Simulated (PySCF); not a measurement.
**Geometry relaxation of AlClF$_{2}$**

AlClF$_{2}$ (alclf2), computed with PBE0-D3(BJ)/def2-SVP geometry optimisation, gas phase (PySCF 2.14.0).

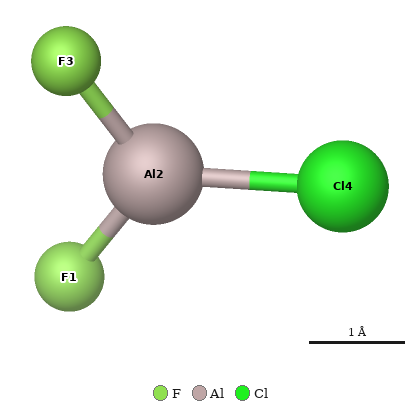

**Figure 1.** The structure as given in the input (ball-and-stick view, seen at a tilt; atoms are numbered from 1 in the order of the input). Sticks mark near contacts.

## Key numbers

- outcome: converged
- total energy: −901.696748 hartree
- dipole moment: 0.43 D
- point group: C2v
- hardware: 1 CPU thread, shared host
- wall time: 18 s
- peak memory: 0.3 GiB

## The input
```
{"job": {"xc": "PBE0", "basis": "def2-SVP", "d3": "d3bj", "grid": 1, "kind": "geom"}, "charge": 0, "multiplicity": 1}
F     -1.123261    -1.220098    -0.338428
Al    -0.038734     0.010827    -0.244471
F     -0.670272     1.452453    -0.717180
Cl     1.852736    -0.233636     0.382732
```

The first line tells a small driver script what to run in PySCF; the rest is the geometry in Å.

Launch command:
```bash
OMP_NUM_THREADS=1 python <driver script> task.json out
```

## What the program printed
```
step   0  E = -901.69463284  max force = 0.026076
step   1  E = -901.69647526  max force = 0.004012
step   2  E = -901.69676707  max force = 0.001491
step   3  E = -901.69683924  max force = 0.000903
step   4  E = -901.69670955  max force = 0.002646
step   5  E = -901.69672897  max force = 0.002131
step   6  E = -901.69674135  max force = 0.001335
step   7  E = -901.69674838  max force = 0.000441
step   8  E = -901.69674782  max force = 0.000477
optimisation converged
```

## Trajectory as extended XYZ (Å, eV, eV/Å), 9 frames, from step=0 to step=8
```
4
Properties=species:S:1:pos:R:3:forces:R:3 step=0 energy=-24536.36073
F    -1.1233   -1.2201   -0.3384    0.0352  -0.3163   0.0635
Al   -0.0387    0.0108   -0.2445   -1.3409   0.1589  -0.4386
F    -0.6703    1.4525   -0.7172    0.1382   0.2804  -0.0104
Cl    1.8527   -0.2336    0.3827    1.1675  -0.1230   0.3855
4
Properties=species:S:1:pos:R:3:forces:R:3 step=1 energy=-24536.41086
F    -1.0687   -1.3218   -0.3302   -0.0304   0.1651  -0.0298
Al   -0.1079    0.0171   -0.2651    0.2063  -0.0552   0.0592
F    -0.6480    1.5118   -0.7036   -0.0904  -0.1474   0.0033
Cl    1.8491   -0.1950    0.3877   -0.0855   0.0374  -0.0327
4
Properties=species:S:1:pos:R:3:forces:R:3 step=2 energy=-24536.41880
F    -1.0624   -1.3125   -0.3195    0.0102  -0.0017   0.0075
Al   -0.0878    0.0134   -0.2596    0.0750  -0.0415   0.0270
F    -0.6980    1.4728   -0.7145   -0.0085   0.0054  -0.0079
Cl    1.8737   -0.1611    0.3810   -0.0767   0.0379  -0.0266
4
Properties=species:S:1:pos:R:3:forces:R:3 step=3 energy=-24536.42076
F    -1.0218   -1.3416   -0.2824    0.0236  -0.0191   0.0111
Al   -0.0833    0.0109   -0.2583   -0.0234  -0.0464  -0.0006
F    -0.7499    1.4335   -0.7484    0.0147   0.0337  -0.0112
Cl    1.8803   -0.0903    0.3763   -0.0149   0.0318   0.0006
4
Properties=species:S:1:pos:R:3:forces:R:3 step=4 energy=-24536.41724
F    -0.8987   -1.4251   -0.1806   -0.0157  -0.0708  -0.0024
Al   -0.0814    0.0001   -0.2550   -0.1361   0.0051  -0.0732
F    -0.8630    1.3103   -0.8722    0.0169   0.0646   0.0223
Cl    1.8673    0.1265    0.3950    0.1349   0.0012   0.0533
4
Properties=species:S:1:pos:R:3:forces:R:3 step=5 energy=-24536.41776
F    -0.8988   -1.4271   -0.1806   -0.0081  -0.0414  -0.0087
Al   -0.0830   -0.0001   -0.2561   -0.1096  -0.0042  -0.0572
F    -0.8612    1.3134   -0.8713    0.0159   0.0478   0.0247
Cl    1.8673    0.1257    0.3953    0.1018  -0.0022   0.0412
4
Properties=species:S:1:pos:R:3:forces:R:3 step=6 energy=-24536.41810
F    -0.8978   -1.4306   -0.1784   -0.0017  -0.0085  -0.0169
Al   -0.0853   -0.0009   -0.2577   -0.0686  -0.0106  -0.0349
F    -0.8597    1.3158   -0.8717    0.0114   0.0269   0.0262
Cl    1.8670    0.1276    0.3950    0.0589  -0.0077   0.0256
4
Properties=species:S:1:pos:R:3:forces:R:3 step=7 energy=-24536.41829
F    -0.8985   -1.4329   -0.1775   -0.0056  -0.0042  -0.0227
Al   -0.0874   -0.0028   -0.2594   -0.0046   0.0059  -0.0073
F    -0.8571    1.3180   -0.8707    0.0013   0.0165   0.0221
Cl    1.8673    0.1295    0.3948    0.0088  -0.0182   0.0079
4
Properties=species:S:1:pos:R:3:forces:R:3 step=8 energy=-24536.41828
F    -0.8986   -1.4333   -0.1767   -0.0004   0.0051  -0.0245
Al   -0.0875   -0.0029   -0.2599   -0.0007   0.0013  -0.0013
F    -0.8573    1.3181   -0.8709    0.0022   0.0131   0.0221
Cl    1.8677    0.1301    0.3947   -0.0011  -0.0195   0.0037
```

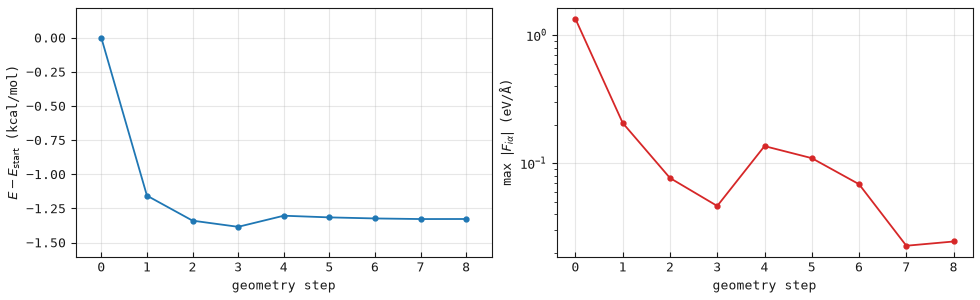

**Figure 2.** Progress of the relaxation, step by step (steps are counted from 0).

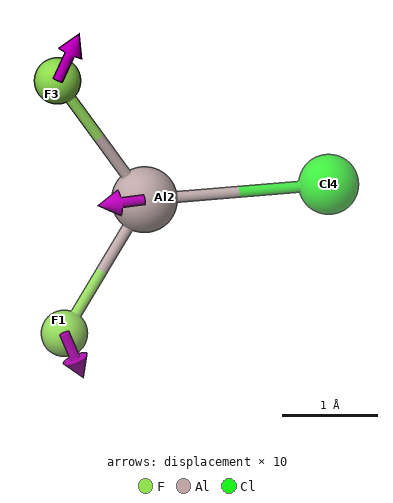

**Figure 3.** The starting structure with the displacements as pink arrows, magnified 10 times (ball-and-stick view, seen at a tilt). The two geometries are laid on each other by the best rigid fit. F3 moves most after the best rigid fit: 0.056 Å. Largest moves by element: F 0.056 Å, Al 0.052 Å, Cl 0.007 Å. Among the contacts that change: Al2–Cl4 2.008 → 2.066 Å. Among the angles that change: F1–Al2–F3 112.8° → 119.0°, F3–Al2–Cl4 124.0° → 120.6°, F1–Al2–Cl4 123.3° → 120.4°. After 8 geometry steps the energy has fallen by 1.33 kcal/mol. Largest force component: 1.3 eV/Å at the start, 0.025 eV/Å at the end. (Atoms are counted from 1 in the order of the input.)

Hardware: one thread of Arm Neoverse N1. The machine was shared with other jobs.
